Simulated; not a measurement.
# Puckered SnTe bilayer (AB) in a perpendicular field

Aim: how the puckered SnTe bilayer (AB) screens a field along its normal, and what the field does to its bands. A positive field points along +c.

Program: an electronic-structure code. Level of theory: plane-wave DFT, LDA, built-in PAW, in the first sound run; inputs show where later runs differ. Results are calculated unless marked as measured.

## Step 1: Starting point

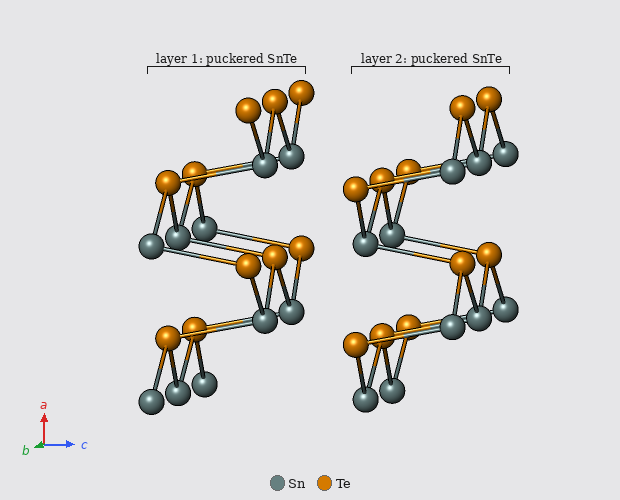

The starting structure, seen from the side, with the c axis across the page (tin teal, tellurium orange). 2×2×1 cells are drawn. Some periodic images of atoms are drawn too.

The cell holds 8 atoms: 4 Sn and 4 Te. Its edges and angles: a = 4.570 Å, b = 4.550 Å, c = 48.962 Å, α = 90.0°, β = 90.0°, γ = 90.0°. Regions: layer 1: puckered SnTe, 4 atoms (2 Sn and 2 Te); layer 2: puckered SnTe, 4 atoms (2 Sn and 2 Te). Vacuum lies along c.

## Step 2: Relaxation

The starting cell is a guess, so the in-plane lattice and the atoms are relaxed first, with the slab cut off from its images along the normal.

Input file input.yaml:

```yaml
crystal:
  lattice:
    - [4.57, 0.0, 0.0]
    - [0.0, 4.55, 0.0]
    - [0.0, 0.0, 48.9616000003]
  atoms:
    - { symbol: Sn, position: [0.06, 0.0, 0.4084833829] }
    - { symbol: Te, position: [0.44, 0.5, 0.4105257998] }
    - { symbol: Te, position: [0.94, 0.0, 0.4673213294] }
    - { symbol: Sn, position: [0.56, 0.5, 0.4693637463] }
    - { symbol: Sn, position: [0.06, 0.5, 0.5306362537] }
    - { symbol: Te, position: [0.44, 0.0, 0.5326786706] }
    - { symbol: Te, position: [0.94, 0.5, 0.5894742002] }
    - { symbol: Sn, position: [0.56, 0.0, 0.5915166171] }
  periodic: [true, true, false]
kpoints:
  mp_grid: { grid: [8, 8, 1] }
hamiltonian:
  xc: lda
scf:
  occupations: { method: fermi_dirac, width: 0.05 }
  convergence: { dr2_threshold: 1.0e-09 }
relax:
  f_tol: 0.004
  max_steps: 90
  cell: {}
output:
  write_potential: true
  write_density: true
  volumetric_format: npy
```

Started as:

```sh
$ dft run input.yaml --threads 4 --pin off --max-ram 12288MiB --backend cpu --events-out ev --progress --plain --runs-dir out
```

Numbers of over 12 decimals in the logs are rounded to 6 here.

The program printed:

```text
Warning: relax.cell: scf.convergence.dr2_threshold = 1e-9 eV is looser than the 2.225051285e-10 eV advised for a relaxation that steers and ends on the stress (1e-10 eV for each atom of the cell: 8, times the square of relax.cell.stress_2d_tol = 0.05 N/m over 19.0 Å (the atoms' height at the walk's start and 5 Å past either face), 2.637e-2 GPa, over a crystal's default 0.05). What an SCF threshold leaves in a stress goes as its square root, and in the free energy as the threshold itself, and one threshold admits the most on a small cell: [figures from the program's tests cut] Set scf.convergence.dr2_threshold to 2.225051285e-10 eV or tighter. [rest of the remark cut]
Engine: dft, aarch64-unknown-linux-gnu
Pseudopotentials: kind: paw
Pseudopotential: Sn, paw, valence charge 14, recommended cutoff 420 eV (normal), Sn.paw
Pseudopotential: Te, paw, valence charge 16, recommended cutoff 420 eV (normal), Te.paw
Functional definition: SPW92
  exchange = slater_x
  correlation = pw_c
Crystal: 8 atoms, lattice volume = 1018.083 Å³
Basis set: ecut = 420 eV, 19891 PW (Γ)
Bands: 72, of which v1, the nominal top of the filled ones, is band 60 counted from 1 (59 counted from 0)
Symmetry: 4 space group operations
Space group: Pmc21 (ITA 26), of the structure as read, at distance tolerance 1.0e-4 Å
k-points: 25 of 64 (time reversal used)
Non-local potential: Sn, projectors of the file, l = 0: 2, l = 1: 2, l = 2: 2, l = 3: 2
Non-local potential: Te, projectors of the file, l = 0: 2, l = 1: 2, l = 2: 2, l = 3: 2
PAW form: soft (Blöchl's): semilocal exchange-correlation on the pseudo side does not see the compensation charge
PAW frozen core: Sn, regenerated for the run's functional, and the local potential with it (the file was generated under x = pbe(κ = 0.804, μ = 0.219515), c = pbe(β = 0.066725))
PAW frozen core: Te, regenerated for the run's functional, and the local potential with it (the file was generated under x = pbe(κ = 0.804, μ = 0.219515), c = pbe(β = 0.066725))
PAW one-centre angular grid: Sn, 590 points (default); XC on 64 Gauss nodes
PAW one-centre angular grid: Te, 590 points (default); XC on 64 Gauss nodes
Initial density: superposition of atomic densities (neutral atoms: chi_scale 0, normalization atom), corrected by the library's trained network
Initial wavefunctions: pseudopotential atomic-orbital guess
Functional: x = slater, c = lda
SCF iter   1: F=—  HF=-50827.833161 eV  |F-HF|=—  |Δ(HF+E_count)|=         —  Δρ=2.73e-3  dr2=5.98e-2  ethr=1.77e-3  ⟨swp⟩=15.2  Hψ=11026  notcnv=0  defer=20
preconditioner: auto → Resta (q_TF=auto, 1.910 Å⁻¹)  ε∞=1.9  [insulator: Δε(μ)=1.082 eV  Ē_g=7.883 eV  σ=0.050 eV  W_gap=1.00  n_scr=112 (ndim 8)  ℏωp=7.4 eV  f_vac=0.730  D(μ)=0.00/eV (n_scr^D=0)  ε∞_Penn≈1.9  vacuum switching on, ρ_ref=4.5e-3 e/Å³]
SCF iter   2: F=—  HF=-50827.820894 eV  |F-HF|=—  |Δ(HF+E_count)|=   1.23e-2  Δρ=1.20e-3  dr2=5.97e-2  ethr=4.98e-5  ⟨swp⟩=3.8  Hψ=3834  notcnv=0  defer=102
SCF iter   3: F=—  HF=-50827.821209 eV  |F-HF|=—  |Δ(HF+E_count)|=   3.16e-4  Δρ=8.50e-4  dr2=6.98e-2  ethr=4.97e-5  ⟨swp⟩=3.1  Hψ=2387  notcnv=0  defer=102
SCF iter   4: F=—  HF=-50827.814079 eV  |F-HF|=—  |Δ(HF+E_count)|=   7.13e-3  Δρ=2.31e-4  dr2=4.46e-4  ethr=4.97e-5  ⟨swp⟩=2.7  Hψ=2259  notcnv=0  defer=102
SCF iter   5: F=—  HF=-50827.814006 eV  |F-HF|=—  |Δ(HF+E_count)|=   7.33e-5  Δρ=6.71e-5  dr2=6.04e-5  ethr=3.72e-7  ⟨swp⟩=4.2  Hψ=4376  notcnv=0  defer=102
SCF iter   6: F=—  HF=-50827.813999 eV  |F-HF|=—  |Δ(HF+E_count)|=   6.99e-6  Δρ=1.87e-5  dr2=3.60e-6  ethr=5.03e-8  ⟨swp⟩=2.8  Hψ=3284  notcnv=0  defer=102
SCF iter   7: F=—  HF=-50827.814055 eV  |F-HF|=—  |Δ(HF+E_count)|=   5.64e-5  Δρ=7.02e-6  dr2=6.72e-7  ethr=3.00e-9  ⟨swp⟩=3.4  Hψ=3784  notcnv=0  defer=102
SCF iter   8: F=—  HF=-50827.814056 eV  |F-HF|=—  |Δ(HF+E_count)|=   4.22e-7  Δρ=2.43e-6  dr2=1.10e-7  ethr=5.60e-10  ⟨swp⟩=3.1  Hψ=3450  notcnv=0  defer=102
SCF iter   9: F=—  HF=-50827.814056 eV  |F-HF|=—  |Δ(HF+E_count)|=   1.44e-8  Δρ=5.54e-7  dr2=5.00e-9  ethr=9.18e-11  ⟨swp⟩=3.0  Hψ=3502  notcnv=0  defer=102
SCF iter  10: F=-50827.814056 eV  HF=-50827.814056 eV  |F-HF|=2.69e-10  |Δ(HF+E_count)|=   2.59e-9  Δρ=2.14e-7  dr2=6.42e-10  ethr=1.00e-12  ⟨swp⟩=12.6  Hψ=13429  notcnv=0
SCF 1 converged in 10 iterations: F = -50827.814056 eV  dr2 = 6.42e-10
  greatest PAW one-centre occupation: 0.999 electrons in one spin orbital (limit 2), on the Te atom at site 2 (counted from 0), in its partial waves of l = 2
relax step   1: F+E_penalty+E_count = -50827.81405559 eV  Δ(F+E_penalty+E_count) = +0.000e0 eV  max|allowed force component| = 8.504e-1 eV/Å  Δτ_max = 0.0000 Å  P = +1.502 N/m  Ω = 1018.083 Å³  fix = [c, alpha, beta]  reactions: c +0.000 N/m  (10 SCF iters, accepted)
Crystal: 8 atoms, lattice volume = 995.134 Å³
Basis set: ecut = 420 eV, 19531 PW (Γ)
Initial density: handed on by an earlier stage of this run
Initial wavefunctions: those handed on with the density
iter 1 solved again at ethr=1.20e-4 eV; its pass at ethr=3.10e-3 eV (dr2=1.45e-1 eV) is discarded
SCF iter   1: F=—  HF=-50828.284431 eV  |F-HF|=—  |Δ(HF+E_count)|=         —  Δρ=3.41e-3  dr2=1.47e-1  ethr=1.20e-4  ⟨swp⟩=4.2  Hψ=11354  notcnv=0  defer=1
preconditioner: auto → Resta (q_TF=auto, 1.918 Å⁻¹)  ε∞=1.9  [insulator: Δε(μ)=0.519 eV  Ē_g=7.844 eV  σ=0.050 eV  W_gap=0.99  n_scr=112 (ndim 8)  ℏωp=7.4 eV  f_vac=0.734  D(μ)=0.01/eV (n_scr^D=0)  ε∞_Penn≈1.9  vacuum switching on, ρ_ref=4.5e-3 e/Å³]
SCF iter   2: F=—  HF=-50828.243882 eV  |F-HF|=—  |Δ(HF+E_count)|=   4.05e-2  Δρ=1.49e-3  dr2=1.90e-2  ethr=1.20e-4  ⟨swp⟩=3.6  Hψ=3417  notcnv=0
SCF iter   3: F=—  HF=-50828.239740 eV  |F-HF|=—  |Δ(HF+E_count)|=   4.14e-3  Δρ=5.18e-4  dr2=3.55e-3  ethr=1.58e-5  ⟨swp⟩=3.2  Hψ=3252  notcnv=0
SCF iter   4: F=—  HF=-50828.239233 eV  |F-HF|=—  |Δ(HF+E_count)|=   5.07e-4  Δρ=1.12e-4  dr2=1.57e-4  ethr=2.96e-6  ⟨swp⟩=3.6  Hψ=3480  notcnv=0
SCF iter   5: F=—  HF=-50828.239241 eV  |F-HF|=—  |Δ(HF+E_count)|=   7.25e-6  Δρ=4.82e-5  dr2=1.64e-4  ethr=1.31e-7  ⟨swp⟩=3.8  Hψ=4392  notcnv=0
SCF iter   6: F=—  HF=-50828.239241 eV  |F-HF|=—  |Δ(HF+E_count)|=   4.59e-7  Δρ=3.11e-5  dr2=1.41e-4  ethr=1.31e-7  ⟨swp⟩=2.1  Hψ=2096  notcnv=0
SCF iter   7: F=—  HF=-50828.239229 eV  |F-HF|=—  |Δ(HF+E_count)|=   1.20e-5  Δρ=1.48e-5  dr2=2.80e-5  ethr=1.18e-7  ⟨swp⟩=1.6  Hψ=1934  notcnv=0
SCF iter   8: F=—  HF=-50828.239230 eV  |F-HF|=—  |Δ(HF+E_count)|=   5.95e-7  Δρ=3.41e-6  dr2=8.80e-7  ethr=2.34e-8  ⟨swp⟩=2.6  Hψ=2122  notcnv=0
[...]
relax step   8: F+E_penalty+E_count = -50828.31301316 eV  Δ(F+E_penalty+E_count) = -8.080e-4 eV  max|allowed force component| = 1.605e-3 eV/Å  Δτ_max = 0.0186 Å  P = +0.017 N/m  Ω = 968.147 Å³  energy of the carried Pulay correction = +2.701e-3 eV  fix = [c, alpha, beta]  reactions: c +0.000 N/m  (9 SCF iters, accepted)
relax step   9: F+E_penalty+E_count = -50828.31300501 eV  Δ(F+E_penalty+E_count) = +8.147e-6 eV  max|allowed force component| = 7.202e-3 eV/Å  Δτ_max = 0.0052 Å  P = +0.008 N/m  Ω = 968.591 Å³  energy of the carried Pulay correction = +2.676e-3 eV  fix = [c, alpha, beta]  reactions: c +0.000 N/m  (7 SCF iters, accepted)
relax step  10: F+E_penalty+E_count = -50828.31299221 eV  Δ(F+E_penalty+E_count) = +1.280e-5 eV  max|allowed force component| = 3.441e-3 eV/Å  Δτ_max = 0.0046 Å  P = -0.009 N/m  Ω = 968.321 Å³  energy of the carried Pulay correction = +2.691e-3 eV  fix = [c, alpha, beta]  reactions: c +0.000 N/m  (7 SCF iters, accepted)
relax step  11: F+E_penalty+E_count = -50828.31300643 eV  Δ(F+E_penalty+E_count) = -1.422e-5 eV  max|allowed force component| = 5.566e-3 eV/Å  Δτ_max = 0.0048 Å  P = -0.013 N/m  Ω = 968.776 Å³  energy of the carried Pulay correction = +2.666e-3 eV  fix = [c, alpha, beta]  reactions: c +0.000 N/m  (7 SCF iters, accepted)
relax step  12: F+E_penalty+E_count = -50828.31303763 eV  Δ(F+E_penalty+E_count) = -3.120e-5 eV  max|allowed force component| = 2.118e-4 eV/Å  Δτ_max = 0.0021 Å  P = -0.000 N/m  Ω = 968.527 Å³  energy of the carried Pulay correction = +2.680e-3 eV  fix = [c, alpha, beta]  reactions: c +0.000 N/m  (6 SCF iters, accepted)
Initial wavefunctions: pseudopotential atomic-orbital guess (no wavefunctions were taken with the density)
iter 1 solved again at ethr=2.13e-6 eV; its pass at ethr=3.10e-3 eV (dr2=2.55e-3 eV) is discarded
SCF iter   1: F=—  HF=-50828.310786 eV  |F-HF|=—  |Δ(HF+E_count)|=         —  Δρ=2.54e-5  dr2=9.58e-7  ethr=2.13e-6  ⟨swp⟩=5.4  Hψ=16994  notcnv=0
eigensolver tolerance schedule: the retry pair's looser diagonalisation over-reported the residual by 2663.76 of it (diagonalisation noise at an unbounded share of the residual, at the tolerance the schedule requests for it); recorded, not acted on — ethr = c·dr2/N_el stays at c = 1.0e-1
SCF iter   2: F=—  HF=-50828.310732 eV  |F-HF|=—  |Δ(HF+E_count)|=   5.36e-5  Δρ=1.23e-5  dr2=2.69e-7  ethr=7.98e-10  ⟨swp⟩=5.3  Hψ=5598  notcnv=0
SCF iter   3: F=—  HF=-50828.310732 eV  |F-HF|=—  |Δ(HF+E_count)|=   7.62e-8  Δρ=2.89e-6  dr2=1.28e-7  ethr=2.25e-10  ⟨swp⟩=3.8  Hψ=3796  notcnv=0
SCF iter   4: F=—  HF=-50828.310732 eV  |F-HF|=—  |Δ(HF+E_count)|=   1.18e-8  Δρ=1.52e-6  dr2=3.05e-7  ethr=1.07e-10  ⟨swp⟩=3.6  Hψ=3715  notcnv=0
SCF iter   5: F=—  HF=-50828.310732 eV  |F-HF|=—  |Δ(HF+E_count)|=   2.41e-8  Δρ=6.05e-7  dr2=1.46e-8  ethr=1.07e-10  ⟨swp⟩=2.0  Hψ=2087  notcnv=0
SCF iter   6: F=—  HF=-50828.310732 eV  |F-HF|=—  |Δ(HF+E_count)|=   1.71e-9  Δρ=1.90e-7  dr2=1.43e-9  ethr=1.21e-11  ⟨swp⟩=2.1  Hψ=2458  notcnv=0
SCF iter   7: F=-50828.310732 eV  HF=-50828.310732 eV  |F-HF|=2.91e-10  |Δ(HF+E_count)|=  4.29e-10  Δρ=4.17e-8  dr2=2.32e-11  ethr=1.00e-12  ⟨swp⟩=17.2  Hψ=13538  notcnv=0
SCF 13 converged in 7 iterations: F = -50828.310732 eV  dr2 = 2.32e-11
relax step  13: F+E_penalty+E_count = -50828.31073192 eV  Δ(F+E_penalty+E_count) = +2.306e-3 eV  max|allowed force component| = 2.950e-4 eV/Å  Δτ_max = 0.0000 Å  P = -0.009 N/m  Ω = 968.527 Å³  fix = [c, alpha, beta]  reactions: c +0.000 N/m  stress off target by 9.94e-3 N/m on what of the cell is left free  SCF on the basis re-selected at this cell (its energy is not comparable with the rows above)  (7 SCF iters)
basis re-selected at this cell: Δ(F+E_penalty+E_count) = +2.306e-3 eV, ΔP = -0.009 N/m vs the last step (what re-selecting the basis moved, of the pressure what is left beyond the Pulay correction that the steps carried, after the strain that the cell walked since its last selection, with what the two solves' SCF thresholds leave and, on support functions, any second-order correction that the steps lacked; it is no measure of the basis error at this ecutwfc). The dense FFT grid was sized anew with the basis: this SCF ran on 30×30×360 points, the steps before it on 32×32×360, so part of this shift can come from that change (see relax.cell in the input reference). [rest of the remark cut]
WARN: The output density's exchange-correlation potential varies sharply where the density is thin. Do not read a vacuum level from v_tot or v_xc, or from such a field of the output density. On a cell that repeats whose density bears no net charge and no dipole along the vacuum's axis use v_es (v_loc + v_h of the components); under efield.dipole_correction with no amplitude use v_es + v_field, which holds any externa [...]
SCF converged after 7 iterations
Free energy (F): -50828.310732 eV
Harris-Foulkes:  -50828.310732 eV  (|F-HF|=2.91e-10)
Internal energy: -50828.310004 eV  (E = F + TS)
E sigma→0 (E₀):  -50828.310368 eV
Entropy (-TS):   -0.000728 eV (-0.091 meV/atom)
Fermi energy:    -4.039558 eV
--- Per-component energies (eV) ---
  E_band       = -3044.838145
  E_kinetic    = 1476.680856
  E_local      = -559095.929121  (includes V_loc(G=0)·N_el)
  E_nonlocal   = -1332.105217
  E_hartree    = 279828.393233
  E_xc         = -2015.150364
  E_vxc        = -817.471157  (∫ρ·V_xc dr)
  E_paw        = -34008.623456  (= ΣΔE_a)
  E_vpaw       = -2932.800576  (= ΣTr[D̂ρ^β])
  E_aug_tail   = -0.000774  (compensation charges beyond the density's cutoff)
  E_ewald      = 264314.010601
  E_core_change = 4.414238  (= ΣΔE_core)
  E_smearing   = -0.000728  (= −TS)
  E_closure    = -0.000000  (closes the sum)
  Σ components = -50828.310732   (vs F -50828.310732, Δ=0.00e0)
--- Forces (eV/Å), atoms counted from 1 ---
  atom   1  Sn    -0.00012390     0.00000000    -0.00014552
  atom   2  Te     0.00028433     0.00000000    -0.00002056
  atom   3  Te     0.00013825     0.00000000     0.00014772
  atom   4  Sn    -0.00029381     0.00000000    -0.00005692
  atom   5  Sn    -0.00029381     0.00000000     0.00005692
  atom   6  Te     0.00013825     0.00000000    -0.00014772
  atom   7  Te     0.00028433     0.00000000     0.00002056
  atom   8  Sn    -0.00012390     0.00000000     0.00014552
  max |Σ_I F_I| component: 9.75e-6 eV/Å
--- 2D stress c σ (N/m, compression-positive) ---
       -0.008693       0.000000       0.000000
        0.000000      -0.009940       0.000000
        0.000000       0.000000       0.000000
  P = ½ c Tr σ = -0.0093 N/m
--- Band table (eV; the first three rows and the last of 25) ---
  k-point 0: bands = [... 56 lower, -6.1734, -6.0768, -5.4067, -4.9983, -3.5530, -2.1269, -1.6356, -1.5982, ... 8 higher]
  k-point 1: bands = [... 56 lower, -6.0242, -5.8925, -5.3715, -4.9678, -3.6315, -2.0295, -1.5961, -1.4203, ... 8 higher]
  k-point 2: bands = [... 56 lower, -5.6495, -5.5925, -5.0228, -4.8761, -3.6816, -2.7551, -2.6196, -2.4444, ... 8 higher]
  k-point 24: bands = [... 56 lower, -6.2452, -6.2452, -6.2310, -6.2310, -2.0198, -2.0198, -1.7960, -1.7960, ... 8 higher]
  the weakly bound empty levels are not read free of the cell's end (no_gap_told)
--- Relaxed structure (12 steps of the walk, 10 accepted, 1 SCFs on fresh bases) ---
  F+E_penalty+E_count = -50828.31073192 eV   max|allowed force component| = 2.950e-4 eV/Å   (the final SCF, on the basis selected at the relaxed cell)
  cell:  # Å, volume = 968.5270 Å³
    - [4.484262, 0.0, 0.0]
    - [0.0, 4.411285, 0.0]
    - [0.0, 0.0, 48.9616000003]
  atoms:
    - { symbol: Sn, position: [0.013367, 0, 0.410214] }
    - { symbol: Te, position: [0.488183, 0.5, 0.408239] }
    - { symbol: Te, position: [0.987300, 0, 0.468739] }
    - { symbol: Sn, position: [0.511150, 0.5, 0.467346] }
    - { symbol: Sn, position: [0.011150, 0.5, 0.532654] }
    - { symbol: Te, position: [0.487300, 0, 0.531261] }
    - { symbol: Te, position: [0.988183, 0.5, 0.591761] }
    - { symbol: Sn, position: [0.513367, 0, 0.589786] }
```

Elapsed: 13 min, on 4 threads of Arm Neoverse V1, shared host; peak memory 2.2 GiB; 50 min of CPU time.

Step by step:

| step | energy less that of the first step (eV) | largest force component (eV/Å) | volume (Å³) |
| --- | --- | --- | --- |
| 1 | 0.0000 | 0.8504 | 1018.08 |
| 2 | -0.4252 | 0.2986 | 995.13 |
| 3 | -0.4682 | 0.1472 | 977.59 |
| 4 | -0.4519 | 0.1706 | 965.74 |
| 5 | -0.4882 | 0.1130 | 976.86 |
| 6 | -0.4981 | 0.0171 | 966.81 |
| 7 | -0.4935 | 0.0881 | 970.62 |
| 8 | -0.4990 | 0.0016 | 968.15 |
| 9 | -0.4989 | 0.0072 | 968.59 |
| 10 | -0.4989 | 0.0034 | 968.32 |
| 11 | -0.4989 | 0.0056 | 968.78 |
| 12 | -0.4990 | 0.0002 | 968.53 |
| 13* | -0.4967 | 0.0003 | 968.53 |

Relaxation steps marked * repeat the geometry before them on a plane-wave basis chosen anew for their cell, so energy and pressure can jump there. Relaxation steps 4, 7 were tried and not accepted.

The run keeps the 4 symmetry operations that it works with, so distortions that break them were not tested.

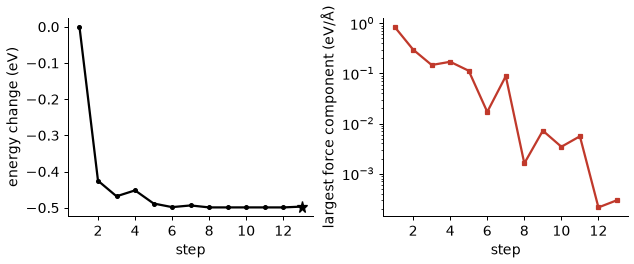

Energy and largest force along the relaxation. Stars mark steps on a basis chosen anew.

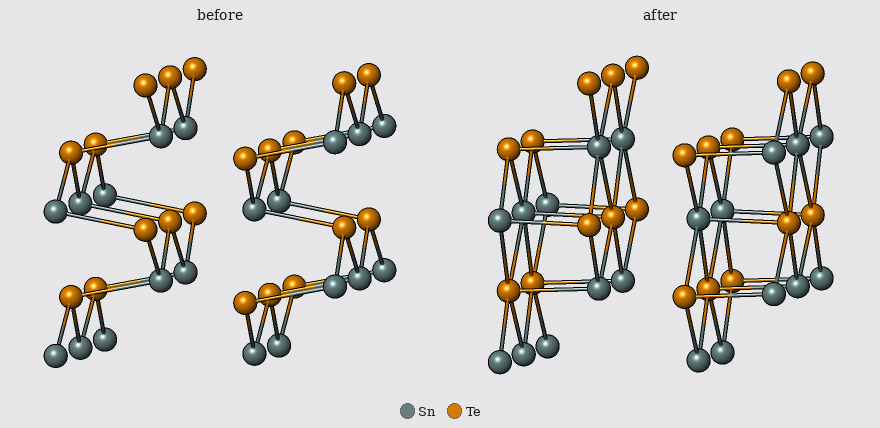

The structure before and after the relaxation, drawn at the same scale.

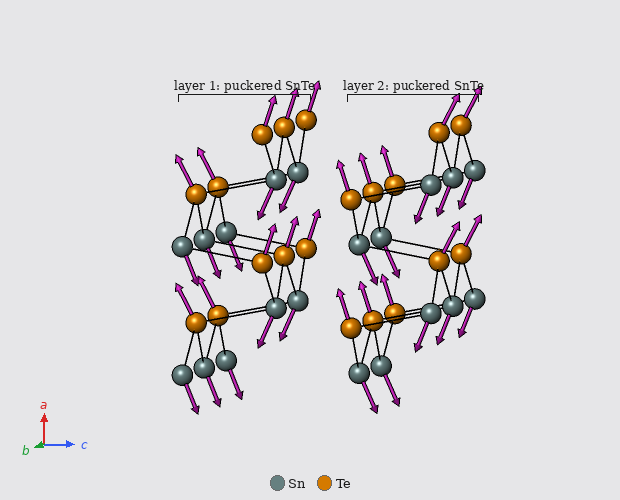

Displacements in the relaxation, exaggerated, measured against the changing cell; the longest in the cell stands for 0.24 Å. 2×2×1 cells are drawn. Some periodic images of atoms are drawn too.

| cell as run | before | after | change |
| --- | --- | --- | --- |
| a (Å) | 4.570 | 4.484 | -1.9 % |
| b (Å) | 4.550 | 4.411 | -3.0 % |

The atoms that moved most (Å, along periodic axes as changes of fractional coordinates times the final cell, across vacuum about the mean position):

| atom | dx | dy | dz | length |
| --- | --- | --- | --- | --- |
| Te2 | 0.216 | 0.000 | -0.112 | 0.243 |
| Te7 | 0.216 | 0.000 | 0.112 | 0.243 |
| Sn5 | -0.219 | 0.000 | 0.099 | 0.240 |
| Sn4 | -0.219 | 0.000 | -0.099 | 0.240 |
| Sn1 | -0.209 | 0.000 | 0.085 | 0.226 |
| Sn8 | -0.209 | 0.000 | -0.085 | 0.226 |
| Te6 | 0.212 | 0.000 | -0.069 | 0.223 |
| Te3 | 0.212 | 0.000 | 0.069 | 0.223 |

Numbers from this step:

- energy at zero smearing: -50828.3104 eV

The lattice constant a goes from 4.570 to 4.484 Å.

(Part 1 of 4 ends here.)

[Logs are printed without paths, hosts, clocks, repeated set-up lines and the standing remarks that a program may print on its own settings, such as how far it seeks lower states.]

[Hosts, paths, dates, database ids (printed as entryN), source tags and the programs' standing remarks are cut or masked in the printed files.]

[Maps of the electrostatic potential energy from the program leave out the sawtooth potential of an applied field or a dipole correction, so their vacuum need not be flat; planar profiles and work functions include it.]
